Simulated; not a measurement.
# Simulated STM of Pt(110) with every second atom of each close-packed row removed, part 3 of 3

What would an STM show on Pt(110) with every second atom of each close-packed row removed at several biases?

Plane-wave DFT, r2SCAN, built-in PAW (the session's first sound run).

So far, work function, upper face (eV): step 2 (relaxation) 5.06; step 3 (images and spectra) 5.05.

## Step 5: A changed input

Level of this step: plane-wave DFT, r2SCAN, built-in PAW; Tersoff-Hamann images.

An input spoilt on purpose, to show how the run answers: it repeats the earlier run that gave the images with scf.mixing to algorithm: anderson, beta: 0.005, ndim: 1, and scf.max_iter set to 75; its output block differs too.

Contents of input.yaml:

```yaml
crystal:
  lattice:
    - [3.92, 0.0, 0.0]
    - [0.0, 5.5437171645, 0.0]
    - [0.0, 0.0, 22.5437171645]
  atoms:
    - { symbol: Pt, position: [0.0, 0.0, 0.3770451846] }
    - { symbol: Pt, position: [0.0, 0.5, 0.3770451846] }
    - { symbol: Pt, position: [0.5, 0.25, 0.4385225923] }
    - { symbol: Pt, position: [0.5, 0.75, 0.4385225923] }
    - { symbol: Pt, position: [0.0, 0.0, 0.496635019] }
    - { symbol: Pt, position: [0.0, 0.5, 0.5069750656] }
    - { symbol: Pt, position: [0.5, 0.2560207069, 0.5648691251] }
    - { symbol: Pt, position: [0.5, 0.7439792931, 0.5648691251] }
    - { symbol: Pt, position: [0.0, 0.0, 0.6127372604] }
kpoints:
  mp_grid: { grid: [16, 12, 1] }
hamiltonian:
  xc: r2scan
scf:
  occupations: { method: fermi_dirac, width: 0.05 }
  convergence: { dr2_threshold: 1.0e-09 }
  n_extra_bands: 20
  mixing: { algorithm: anderson, beta: 0.005, ndim: 1 }
  max_iter: 75
efield:
  axis: 3
  dipole_correction: true
  ramp_position: 0.97
  ramp_width: 0.06
output:
  band_densities: [{ e_range: [-0.5, 0] }, { e_range: [0, 0.5] }]
  write_potential: true
  write_density: true
  volumetric_format: npy
```

Started as:

```bash
> dft run input.yaml --threads 4 --pin off --max-ram 6144MiB --backend cpu --events-out ev --progress --plain --runs-dir out
```

Numbers of over 12 decimals in the logs are rounded to 6 here.

The log of the run:

```text
scf.n_extra_bands = 20 over 81 filled bands (N_el = 162.0): the run solves 101 bands
Engine: dft, x86_64-unknown-linux-gnu
Pseudopotentials: kind: paw
Pseudopotential: Pt, paw, valence charge 18, recommended cutoff 500 eV (meta_gga), Pt.paw
Functional definition: r2SCAN
  parameter k0 = 0.174
  parameter k1 = 0.065
  parameter a1 = 4.9479
  exchange = r2scan_x(k0 = k0, k1 = k1, a1 = a1)
  correlation = r2scan_c
Crystal: 9 atoms, lattice volume = 489.906 Å³
Basis set: ecut = 500 eV, 12461 PW (Γ), exchange–correlation on 120×180×720 points (64 copies of the dense FFT grid, shifted against one another)
Bands: 101, of which v1, the nominal top of the filled ones, is band 81 counted from 1 (80 counted from 0)
Symmetry: 4 space group operations
Space group: Pmm2 (ITA 25), of the structure as read, at distance tolerance 7.9e-5 Å
k-points: 63 of 192
Non-local potential: Pt, projectors of the file, l = 0: 3, l = 1: 2, l = 2: 2, l = 3: 1
PAW form: soft (Blöchl's): semilocal exchange-correlation on the pseudo side does not see the compensation charge
PAW frozen core: Pt, regenerated for the run's functional (the file was generated under x = pbe(κ = 0.804, μ = 0.219515), c = pbe(β = 0.066725))
PAW one-centre angular grid: Pt, 590 points (default); XC on 160 Gauss nodes
Initial density: superposition of atomic densities (neutral atoms: chi_scale 0, normalization atom), corrected by the library's trained network
Initial wavefunctions: pseudopotential atomic-orbital guess
Functional: x = r2scan, c = r2scan; τ floored in thin density (d = 2e-4 eV/Å³)
SCF iter   1: F=—  HF=-112825.191321 eV  |F-HF|=—  |Δ(HF+E_count)|=         —  Δρ=1.14e-2  dr2=1.25e0  dr2_τ=1.50e-1  ethr=1.77e-3  p=-0.004 e·Å  D=-1.63e-3 V/Å  ΔV_dip=0.04 eV  dr2_dipole=2.32e-1  V_vac-E_F(+/−)=5.54/5.51 eV  ⟨swp⟩=8.0  Hψ=27414  notcnv=0  defer=279
efield: sawtooth ramp at fractional position 0.9700 (set: `efield.ramp_position`, or a place that a band, a saddle search or an elastic batch's reference lends), width 0.0600; the density the first Hamiltonian is built on has a dipole p = -0.004 e·Å; the dipole correction subtracts the counter field D = -1.63e-3 V/Å, which shifts the + side's vacuum level by +0.04 eV against the − side's; the planar-averaged density in the ramp window peaks in size at 3.9e-6 e/Å³
preconditioner: auto → LDOS  [metal: Δε(μ)=0.005 eV  Ē_g=7.844 eV  σ=0.050 eV  W_gap=0.03  n_scr=106 (ndim 1)  ℏωp=15.9 eV  f_vac=0.642  D(μ)=13.72/eV (n_scr^D=92)  β=0.005 kept]
SCF iter   2: F=—  HF=-112825.272378 eV  |F-HF|=—  |Δ(HF+E_count)|=   8.11e-2  Δρ=1.10e-2  dr2=1.12e0  dr2_τ=1.66e-2  ethr=7.70e-4  p=-0.004 e·Å  D=-1.57e-3 V/Å  ΔV_dip=0.04 eV  dr2_dipole=2.02e-1  V_vac-E_F(+/−)=5.54/5.50 eV  ⟨swp⟩=2.0  Hψ=7779  notcnv=0  defer=595
[...]
SCF iter   6: F=—  HF=-112825.272256 eV  |F-HF|=—  |Δ(HF+E_count)|=   1.15e-3  Δρ=1.08e-2  dr2=1.08e0  dr2_τ=1.49e-2  ethr=6.71e-4  p=-0.004 e·Å  D=-1.38e-3 V/Å  ΔV_dip=0.03 eV  dr2_dipole=1.95e-1  V_vac-E_F(+/−)=5.53/5.50 eV  ⟨swp⟩=1.0  Hψ=5763  notcnv=0  defer=597
SCF iter   7: F=—  HF=-112825.271132 eV  |F-HF|=—  |Δ(HF+E_count)|=   1.12e-3  Δρ=1.07e-2  dr2=1.06e0  dr2_τ=1.47e-2  ethr=6.64e-4  p=-0.004 e·Å  D=-1.33e-3 V/Å  ΔV_dip=0.03 eV  dr2_dipole=1.94e-1  V_vac-E_F(+/−)=5.53/5.50 eV  ⟨swp⟩=1.0  Hψ=5763  notcnv=0  defer=597
SCF iter   8: F=—  HF=-112825.270025 eV  |F-HF|=—  |Δ(HF+E_count)|=   1.11e-3  Δρ=1.06e-2  dr2=1.05e0  dr2_τ=1.45e-2  ethr=6.57e-4  p=-0.003 e·Å  D=-1.28e-3 V/Å  ΔV_dip=0.03 eV  dr2_dipole=1.92e-1  V_vac-E_F(+/−)=5.53/5.50 eV  ⟨swp⟩=1.0  Hψ=5763  notcnv=0  defer=597
SCF iter   9: F=—  HF=-112825.268960 eV  |F-HF|=—  |Δ(HF+E_count)|=   1.07e-3  Δρ=1.06e-2  dr2=1.04e0  dr2_τ=1.43e-2  ethr=6.50e-4  p=-0.003 e·Å  D=-1.23e-3 V/Å  ΔV_dip=0.03 eV  dr2_dipole=1.90e-1  V_vac-E_F(+/−)=5.52/5.50 eV  ⟨swp⟩=1.0  Hψ=5764  notcnv=0  defer=597
[...]
SCF iter  69: F=—  HF=-112825.226500 eV  |F-HF|=—  |Δ(HF+E_count)|=   3.79e-4  Δρ=7.39e-3  dr2=5.82e-1  dr2_τ=6.42e-3  ethr=3.63e-4  p=0.003 e·Å  D=1.17e-3 V/Å  ΔV_dip=-0.03 eV  dr2_dipole=1.15e-1  V_vac-E_F(+/−)=5.41/5.43 eV  ⟨swp⟩=1.0  Hψ=5791  notcnv=0  defer=600
SCF iter  70: F=—  HF=-112825.226136 eV  |F-HF|=—  |Δ(HF+E_count)|=   3.63e-4  Δρ=7.35e-3  dr2=5.77e-1  dr2_τ=6.33e-3  ethr=3.60e-4  p=0.003 e·Å  D=1.21e-3 V/Å  ΔV_dip=-0.03 eV  dr2_dipole=1.14e-1  V_vac-E_F(+/−)=5.40/5.43 eV  ⟨swp⟩=1.1  Hψ=5795  notcnv=0  defer=600
SCF iter  71: F=—  HF=-112825.225717 eV  |F-HF|=—  |Δ(HF+E_count)|=   4.19e-4  Δρ=7.31e-3  dr2=5.72e-1  dr2_τ=6.25e-3  ethr=3.56e-4  p=0.003 e·Å  D=1.24e-3 V/Å  ΔV_dip=-0.03 eV  dr2_dipole=1.13e-1  V_vac-E_F(+/−)=5.40/5.43 eV  ⟨swp⟩=1.1  Hψ=5807  notcnv=0  defer=600
SCF iter  72: F=—  HF=-112825.225293 eV  |F-HF|=—  |Δ(HF+E_count)|=   4.25e-4  Δρ=7.27e-3  dr2=5.67e-1  dr2_τ=6.17e-3  ethr=3.53e-4  p=0.003 e·Å  D=1.27e-3 V/Å  ΔV_dip=-0.03 eV  dr2_dipole=1.12e-1  V_vac-E_F(+/−)=5.40/5.43 eV  ⟨swp⟩=1.2  Hψ=5819  notcnv=0  defer=600
SCF iter  73: F=—  HF=-112825.224557 eV  |F-HF|=—  |Δ(HF+E_count)|=   7.36e-4  Δρ=7.22e-3  dr2=5.61e-1  dr2_τ=6.10e-3  ethr=3.50e-4  p=0.004 e·Å  D=1.30e-3 V/Å  ΔV_dip=-0.03 eV  dr2_dipole=1.11e-1  V_vac-E_F(+/−)=5.40/5.43 eV  ⟨swp⟩=12.3  Hψ=28319  notcnv=0
SCF iter  74: F=—  HF=-112825.224193 eV  |F-HF|=—  |Δ(HF+E_count)|=   3.64e-4  Δρ=7.18e-3  dr2=5.56e-1  dr2_τ=6.01e-3  ethr=3.46e-4  p=0.004 e·Å  D=1.34e-3 V/Å  ΔV_dip=-0.03 eV  dr2_dipole=1.10e-1  V_vac-E_F(+/−)=5.40/5.43 eV  ⟨swp⟩=3.9  Hψ=16216  notcnv=0
SCF iter  75: F=—  HF=-112825.223832 eV  |F-HF|=—  |Δ(HF+E_count)|=   3.61e-4  Δρ=7.14e-3  dr2=5.51e-1  dr2_τ=5.94e-3  ethr=3.43e-4  p=0.004 e·Å  D=1.37e-3 V/Å  ΔV_dip=-0.03 eV  dr2_dipole=1.10e-1  V_vac-E_F(+/−)=5.40/5.43 eV  ⟨swp⟩=4.2  Hψ=18156  notcnv=0
Error: did not converge after 75 iterations: dr2 = 5.51e-1 (threshold 1.00e-9), under the density mixer `anderson`; raise `scf.max_iter`, which need not help a stalled SCF, or adjust the mixing (`scf.mixing`) or, under a smearing, its width (`scf.occupations.width`, in either direction: another width is another result); this SCF holds its density and magnetisation to the symmetry operations that it keeps, and cannot  [...]
```

The job ended after 4.8 min (4 threads of AMD EPYC 9R14 (Zen 4), shared host; peak memory 3.7 GiB).

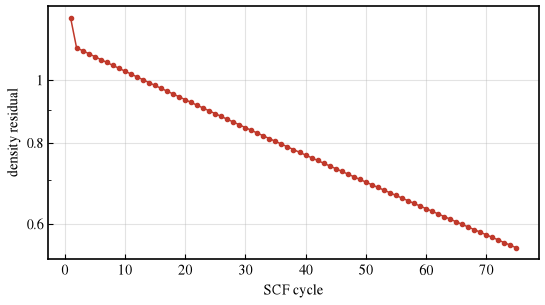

Residual by cycle in this run.

The run stopped without converging, so none of its numbers is a property of the system.

After 75 cycles the residual stands at 0.55, against 0.78 at cycle 38 and a least value of 0.55. The cap of 75 cycles in the input ended the loop.

The program's message: “Error: did not converge after 75 iterations: dr2 = 5.51e-1 (threshold 1.00e-9), under the density mixer `anderson`; raise `scf.max_iter`, which need not help a stalled SCF, or adjust the mixing (`scf. …”

The fault put into the input: mixing far too weak.

## Step 6: Outcome

| Property | Result |
| --- | --- |
| work function | 5.05 eV |
| filled states, sample bias -0.1 V, setpoint the mean density at 4 Å | corrugation 1.2 Å, highest over Pt |
| filled states, sample bias -0.5 V, setpoint the mean density at 4 Å | corrugation 0.86 Å, highest over Pt |
| filled states, sample bias -1 V, setpoint the mean density at 2.5 Å | corrugation 1.1 Å, highest over Pt |
| filled states, sample bias -1 V, setpoint the mean density at 4 Å | corrugation 0.64 Å, highest over Pt |
| empty states, sample bias +0.1 V, setpoint the mean density at 4 Å | corrugation 1.4 Å, highest over Pt |
| empty states, sample bias +0.5 V, setpoint the mean density at 4 Å | corrugation 0.75 Å, highest over Pt |
| empty states, sample bias +1 V, setpoint the mean density at 4 Å | corrugation 0.74 Å, highest over Pt |

**Reading.** The bright spots lie over Pt in the filled states and over Pt in the empty states, with corrugations from 0.64 to 1.4 Å. Between 3 and 5 Å the density falls as exp(−2κz) with κ from 1.17 to 1.39 Å⁻¹, so the current drops by a factor of 10 to 16 per ångström. Windows of 0.1 eV or less hold few states of the mesh, so their images are sensitive to sampling. The Tersoff-Hamann model takes an s-wave tip and leaves out forces between tip and sample. Images nearer than 3 Å are at the edge of what it can describe. The in-plane cell was held at the value typed in, not relaxed. Spin-orbit coupling is left out, which matters for the bands of elements this heavy.

[Logs are printed without paths, hosts, clocks, repeated set-up lines and the standing remarks that a program may print on its own settings, such as how far it seeks lower states.]

[Hosts, paths, dates, database ids (printed as entryN), source tags and the programs' standing remarks are cut or masked in the printed files.]
